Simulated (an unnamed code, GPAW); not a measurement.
# Ballistic transport through ethane-1,2-diamine between two Cu chains, from relaxation to T(E), part 2 of 4

Wanted: T(E) of ethane-1,2-diamine between two Cu chains at a relaxed geometry in two programs, beside the unrelaxed structure.

GPAW 26.7.0 and the unnamed code; unnamed-code plane waves; relaxation of the junction with the lead ends held (the session's first sound run).

So far. Step 2 (Relaxing the atoms): The relaxation lowered the energy of the cell by 0.794 eV.

## (3) Plane-wave reference (PBE)

A plane-wave run comes first: its basis does not favour the atoms, so it serves as the reference for the orbital bases.

This step: unnamed-code plane waves; Landauer transmission by layers, zero bias (unnamed code).

input.yaml reads:

```yaml
crystal:
  lattice:
    - [9.0476031234, 0.0, 0.0]
    - [0.0, 9.0, 0.0]
    - [0.0, 0.0, 32.5539938914]
  atoms:
    - { symbol: Cu, position: [0.5, 0.5, 0.0353259266] }
    - { symbol: Cu, position: [0.5, 0.5, 0.1059777799] }
    - { symbol: Cu, position: [0.5, 0.5, 0.1766296332] }
    - { symbol: Cu, position: [0.5, 0.5, 0.2472814865] }
    - { symbol: Cu, position: [0.6018325632, 0.497625042, 0.3152597554] }
    - { symbol: Cu, position: [0.5217234801, 0.4911909512, 0.3827590992] }
    - { symbol: "N", position: [0.4472222212, 0.4793115179, 0.4423973238] }
    - { symbol: H, position: [0.3643157326, 0.5570161445, 0.4432916581] }
    - { symbol: H, position: [0.395299045, 0.3780269645, 0.4433025936] }
    - { symbol: H, position: [0.597319174, 0.60518968, 0.4772035175] }
    - { symbol: H, position: [0.6308517647, 0.4118865899, 0.4771806118] }
    - { symbol: C, position: [0.5432095612, 0.496113487, 0.4793280971] }
    - { symbol: C, position: [0.4605622956, 0.4815447613, 0.5206094028] }
    - { symbol: H, position: [0.3728865225, 0.5657298099, 0.5227491075] }
    - { symbol: H, position: [0.4064923893, 0.3724498995, 0.5227274541] }
    - { symbol: H, position: [0.6395112565, 0.4207987876, 0.5566378657] }
    - { symbol: H, position: [0.6082616493, 0.5997077921, 0.5566925428] }
    - { symbol: "N", position: [0.5564616257, 0.498341842, 0.5575568659] }
    - { symbol: Cu, position: [0.4816407657, 0.4846813582, 0.6171398091] }
    - { symbol: Cu, position: [0.4043603748, 0.4655260731, 0.6846922797] }
    - { symbol: Cu, position: [0.5, 0.5, 0.7527185135] }
    - { symbol: Cu, position: [0.5, 0.5, 0.8233703668] }
    - { symbol: Cu, position: [0.5, 0.5, 0.8940222201] }
    - { symbol: Cu, position: [0.5, 0.5, 0.9646740734] }
kpoints:
  mp_grid: { grid: [1, 1, 3] }
hamiltonian:
  xc: pbe
scf:
  occupations: { method: fermi_dirac, width: 0.1 }
output:
  transmission:
    leads: [[0, 1]]
    e_range: [-2, 2]
    de: 0.025
    kmesh: [1, 1]
    reduced_basis: true
  write_potential: true
  write_density: true
  volumetric_format: npy
```

Command:

```sh
> dft run input.yaml --threads 4 --pin off --max-ram 8192MiB --backend cpu --events-out ev --progress --plain --runs-dir out
```

Numbers of over 12 decimals in the logs are rounded to 6 here.

The log of the run:

```text
[...]
Crystal: 24 atoms, lattice volume = 2650.821 Å³
Basis set: ecut = 420 eV, 51741 PW (Γ)
Bands: 153, of which v1, the nominal top of the filled ones, is band 127 counted from 1 (126 counted from 0)
Symmetry: 1 space group operations
[...]
k-points: 2 of 3 (time reversal used)
[...]
SCF iter   1: F=—  HF=-80878.600556 eV  |F-HF|=—  |Δ(HF+E_count)|=         —  Δρ=3.19e-3  dr2=2.07e0  ethr=1.77e-3  ⟨swp⟩=8.0  Hψ=1359  notcnv=0  defer=2
[...]
SCF iter  15: F=-80878.215342 eV  HF=-80878.215342 eV  |F-HF|=6.40e-8  |Δ(HF+E_count)|=   3.67e-8  Δρ=1.25e-6  dr2=4.61e-8  ethr=3.94e-11  ⟨swp⟩=19.5  Hψ=1231  notcnv=0
SCF 1 converged in 15 iterations: F = -80878.215342 eV  dr2 = 4.61e-8
[...]
transmission: 41 of 246 steps passed
transmission: 82 of 246 steps passed
[...]
transmission: 246 of 246 steps passed
WARN: The output density's exchange-correlation potential varies sharply where the density is thin. Do not read a vacuum level from v_tot or v_xc, or from such a field of the output density. On a cell that repeats whose density bears no net charge and no dipole along the vacuum's axis use v_es (v_loc + v_h of the components); under efield.dipole_correction with no amplitude use v_es + v_field, which holds any externa [...]
SCF converged after 15 iterations
Free energy (F): -80878.215342 eV
[...]
Internal energy: -80877.827265 eV  (E = F + TS)
E sigma→0 (E₀):  -80878.021303 eV
Entropy (-TS):   -0.388077 eV (-16.170 meV/atom)
Fermi energy:    -2.958020 eV
[...]
--- Band table (eV) ---
  k-point 0: bands = [... 123 lower, -3.3386, -3.2364, -3.2145, -3.1995, -2.8683, -2.2272, -1.6496, -1.1744, ... 22 higher]
  k-point 1: bands = [... 123 lower, -3.3366, -3.2360, -3.2149, -3.1995, -2.8835, -2.2092, -1.6032, -1.3881, ... 22 higher]
--- Transmission ---
  basis      : 717 plane waves across, 41 finite elements along
  points     : 1, standing for a mesh of 1 x 1
  filling    : by the input's occupations and mesh, since the crystals that have channels conduct as metals do. If one of these is a semiconductor, that mesh has misplaced its level
  energies   : 161 from -2.000000 to 2.000000 eV about the Fermi level, 0.025000 eV apart; the leads are filled to 0.000000 eV, and channels, transmission and decay are at 0.000000 eV
  crystal 0  : Cu1, at the sites [0, 1], period 2.3000 Å, over 18.40 Å; its Hamiltonian steps by up to 28.8 meV: too much for a lead, lay more layers or, if its atoms are ordered, name the step of that order
    offset         : up to 0.0000 Å between an atom of the period and one for which it stands
    filled         : 150.4 meV over the level at which it is neutral
    channels       : 1.000000e0 a spin
    conductance    : 9.5290e13 S/m² at 300 K; may be off by some 0.0 % by where its bands' edges are placed, 39.7 % from the distance to neutral
  junction   : crystal 0 to crystal 0, 0.70 to 30.95 Å
    transmission   : 3.050732e-3 a spin
    error estimate : 5.599586e-8 a spin from the reduction of the transverse basis, at the most 1.323283e-4 at -1.500000 eV
    conductance    : 2.9030e11 S/m² at 300 K (2.9031e11 on every other energy)
    error estimate : 0.0 % from the energy spacing and 0.0 % from band edges of the leads and from resonances (wavevectors taken as independent; lower de), 0.0 % from the reduction of the transverse basis, 0.2 % from the steps of its leads' Hamiltonians or their offsets (lay more layers), 0.1 % from the distance to neutral
    resistance     : 3.4342e0 Ω µm² beyond half of each lead's own
```

It took 2.6 min on 4 threads of Arm Neoverse V1, shared host; peak memory 3.6 GiB; 7.6 min of CPU time.

This step gave:

```
free energy                                             : -80878.2153 eV
lead level                                              : 0 eV from the Fermi level
transmission at the Fermi level (one spin)              : 0.003051
open channels of the lead at the Fermi level (one spin) : 1
step of the potential along the lead                    : 28.8 meV
offset of the lead                                      : 0 Å
filling of the lead less its bulk value, in size        : 150.4 meV
conductance                                             : 0.003051 G₀
```

One spin. Table of transmission, zone mean by energy, zero at the Fermi level:

```
energy (eV)  transmission, zone mean
    -2.0000                   0.0624
    -1.7500                   0.0556
    -1.5000                   0.0579
    -1.2500                   0.0241
    -1.0000                   0.0490
    -0.7500                   0.0134
    -0.5000                  0.00436
    -0.2500                  0.00317
     0.0000                  0.00305
     0.2500                  0.00307
     0.5000                  0.00313
     0.7500                  0.00281
     1.0000                   8.8e-4
     1.2500                   0.0128
     1.5000                    0.793
     1.6250                    1.000
     1.7500                    0.997
     2.0000                    0.504
```

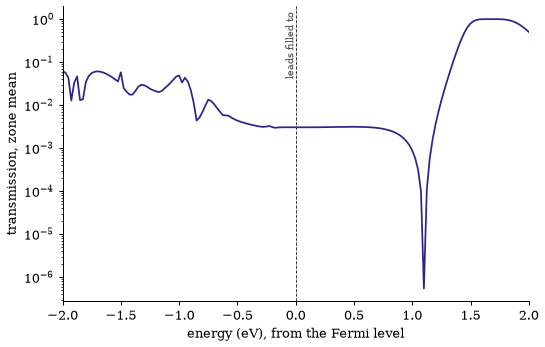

Transmission, zone mean, plotted against energy.

One spin. Table of open channels, zone mean by energy, zero at the Fermi level:

```
energy (eV)  open channels, zone mean
     -2.000                         1
     -1.800                         3
     -1.600                         3
     -1.400                         3
     -1.200                         3
     -1.000                         4
     -0.800                         6
     -0.600                         6
     -0.400                         4
     -0.200                         3
      0.000                         1
      0.200                         1
      0.400                         1
      0.600                         1
      0.800                         1
      1.000                         1
      1.200                         1
      1.400                         1
      1.600                         1
      1.800                         1
      2.000                         1
```

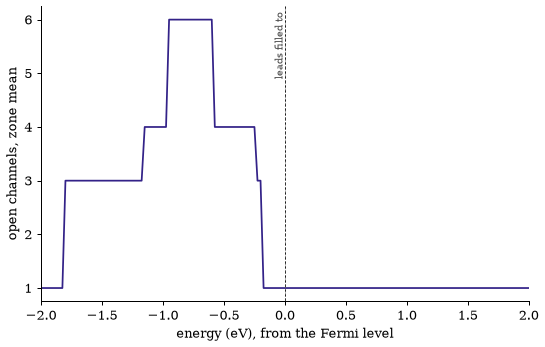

Open channels, zone mean, plotted against energy.

Crystal 0, spin -, k parallel (0, 0); distinct values, listed up to 1.5 1/Å. The Im kz of the slowest decaying states by energy, zero at the Fermi level:

```
energy (eV)  decay 1 (Å⁻¹)  decay 2 (Å⁻¹)  decay 3 (Å⁻¹)  decay 4 (Å⁻¹)
     -2.000          0.328          0.329          0.663           1.10
     -1.500          0.431          0.876          0.877           1.27
     -1.000          0.261          0.262           1.22           1.22
     -0.500          0.423          0.423           1.18           1.18
      0.000          0.221          0.222          0.335          0.926
      0.500          0.370          0.370          0.568           1.06
      1.000          0.416          0.417          0.710          0.988
      1.500          0.409          0.410          0.813          0.916
      2.000          0.358          0.359          0.838          0.893
```

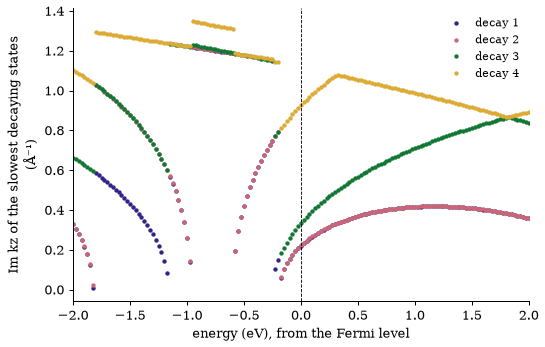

Im kz of the slowest decaying states, plotted against energy.

Crystal 0, spin -, k parallel (0, 0). Re kz of states that move upwards against energy, zero at the Fermi level:

```
energy (eV)  channel 1 (Å⁻¹)  channel 2 (Å⁻¹)  channel 3 (Å⁻¹)  channel 4 (Å⁻¹)  channel 5 (Å⁻¹)  channel 6 (Å⁻¹)
     -2.000            0.573                -                -                -                -                -
     -1.500           -0.905           -0.904            0.686                -                -                -
     -1.000           -0.599           -0.599            0.305            0.815                -                -
     -0.500           -0.325           -0.324            0.602             1.03                -                -
      0.000            0.753                -                -                -                -                -
      0.500            0.851                -                -                -                -                -
      1.000            0.928                -                -                -                -                -
      1.500            0.996                -                -                -                -                -
      2.000             1.06                -                -                -                -                -
```

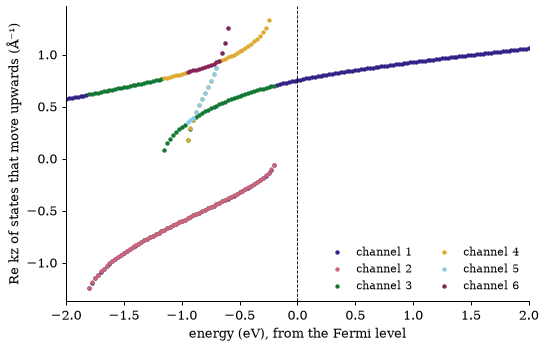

Re kz of states that move upwards against energy.

The electrostatic potential energy of an electron (with the applied field's), less the Fermi level, planar mean oscillates, so the rows of the table below give means over windows of 2.17 Å about each position, cut where the curve ends. Its first 14 maxima inside the range that stand out by 2 % of the span (Å: eV): 2.3: 4.86, 4.6: 4.78, 6.8: 4.69, 9.1: 4.28, 11.3: 3.92, 13.5: 2.81, 15.0: 1.53, 16.2: 1.70, 17.5: 1.53, 19.1: 2.81, 21.3: 3.93, 23.4: 4.29, 25.8: 4.69, 27.9: 4.78. Its first 14 minima: 1.2: 3.58, 3.5: 3.55, 5.8: 3.48, 8.1: 3.25, 10.3: 2.92, 12.6: 2.14, 14.5: 0.832, 15.6: 0.580, 16.9: 0.578, 18.1: 0.834, 20.0: 2.14, 22.3: 2.93, 24.5: 3.25, 26.8: 3.48.

Table of electrostatic potential energy of an electron (with the applied field's), less the Fermi level, planar mean by z; means over each step:

```
z (Å)  electrostatic potential energy of an electron (with the applied field's), less the Fermi level, planar mean (eV)
 1.08                                                                                                              4.21
 3.25                                                                                                              4.19
 5.42                                                                                                              4.12
 7.59                                                                                                              3.97
 9.77                                                                                                              3.60
11.93                                                                                                              3.03
14.11                                                                                                              1.88
16.27                                                                                                              1.07
18.45                                                                                                              1.88
20.62                                                                                                              3.03
22.79                                                                                                              3.61
24.95                                                                                                              3.97
27.12                                                                                                              4.12
29.30                                                                                                              4.19
31.46                                                                                                              4.17
```

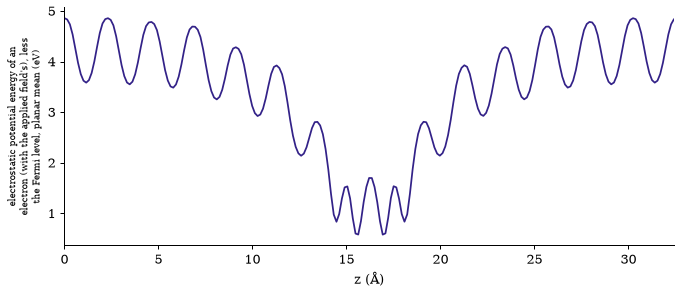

Electrostatic potential energy of an electron (with the applied field's), less the Fermi level, planar mean against z.

The valence density, planar mean oscillates, so the rows of the table below give means over windows of 2.31 Å about each position, cut where the curve ends. Its first 14 maxima inside the range that stand out by 2 % of the span (Å: e/Å³): 1.2: 0.329, 3.5: 0.328, 5.8: 0.325, 8.1: 0.322, 10.3: 0.330, 12.4: 0.329, 14.5: 0.0843, 15.5: 0.0694, 17.1: 0.0693, 18.1: 0.0844, 20.1: 0.329, 22.3: 0.330, 24.5: 0.322, 26.8: 0.325. Its first 14 minima: 2.3: 0.0130, 4.6: 0.0128, 6.9: 0.0135, 9.1: 0.0134, 11.4: 0.0160, 13.5: 0.0167, 15.0: 0.0526, 16.2: 0.0402, 17.5: 0.0525, 19.1: 0.0167, 21.1: 0.0160, 23.4: 0.0133, 25.6: 0.0135, 27.9: 0.0128.

Valence density, planar mean against z; means over each step:

```
z (Å)  valence density, planar mean (e/Å³)
 1.16                                0.101
 3.46                                0.101
 5.77                                0.101
 8.08                                0.101
10.39                                0.102
12.70                                0.104
15.01                               0.0623
17.32                               0.0617
19.63                                0.106
21.94                                0.103
24.25                                0.102
26.56                                0.101
28.87                                0.101
31.18                                0.101
```

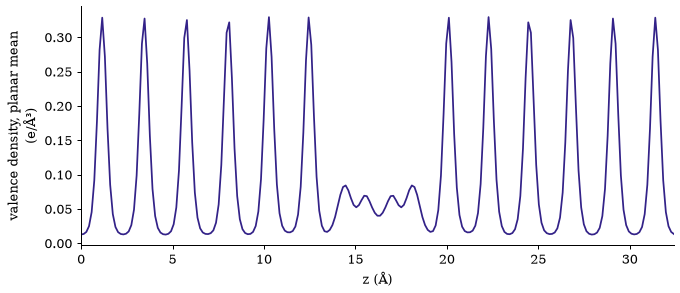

Valence density, planar mean, plotted against z.

T at the Fermi level is 0.00305; the potential still steps by 28.8 meV from one lead period to the next, more than the program accepts for a lead, so the cell is too short for a firm reference, and the program's own error estimates apply.

(Part 2 of 4 ends here.)

[Logs are printed without paths, hosts, clocks, repeated set-up lines and the standing remarks that a program may print on its own settings, such as how far it seeks lower states.]

[Hosts, paths, dates, database ids (printed as entryN), source tags and the programs' standing remarks are cut or masked in the printed files.]
